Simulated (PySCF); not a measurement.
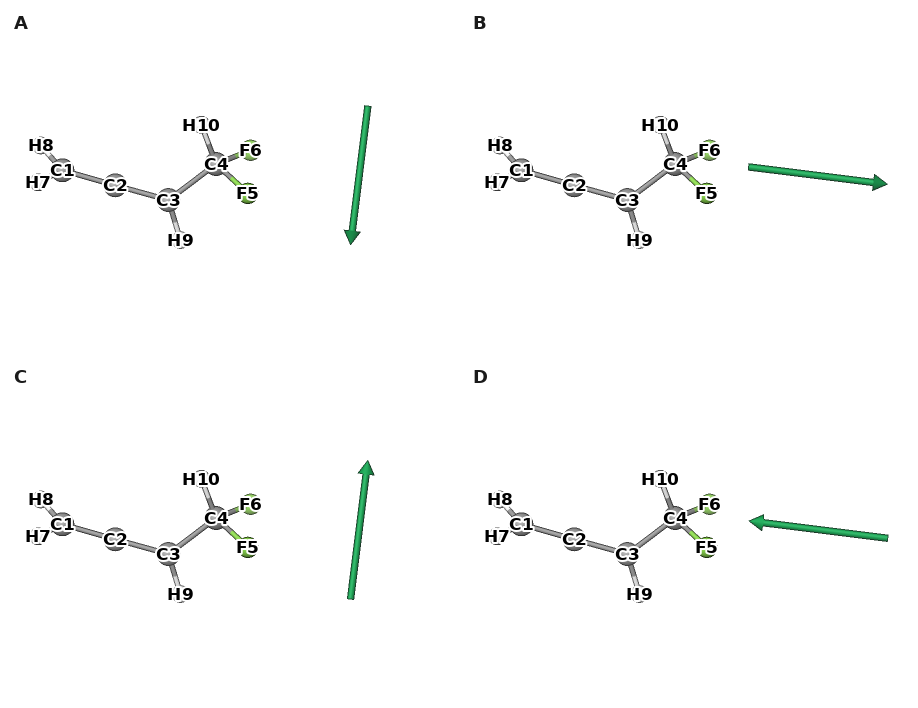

The same molecule four times, each with an arrow. Computed geometry: PBE0-D3(BJ)/def2-SVP optimisation. No frequency run is at hand to confirm it as a minimum. Properties computed with B97-D/pcSseg-2, gas phase (PySCF 2.14.0).

Which arrow points along the dipole moment, from the negative to the positive end?

Answer. D. The dipole moment is 2.43 D; it points from the side of F5, F6 to the side of H7, H8 (the outermost atoms at the two ends).

Time and hardware: the B97-D/pcSseg-2 NMR shielding run behind this (10 atoms in its input) took 52 s on one thread of Arm Neoverse N1, with a peak memory of 0.8 GiB. The host was shared with other jobs.
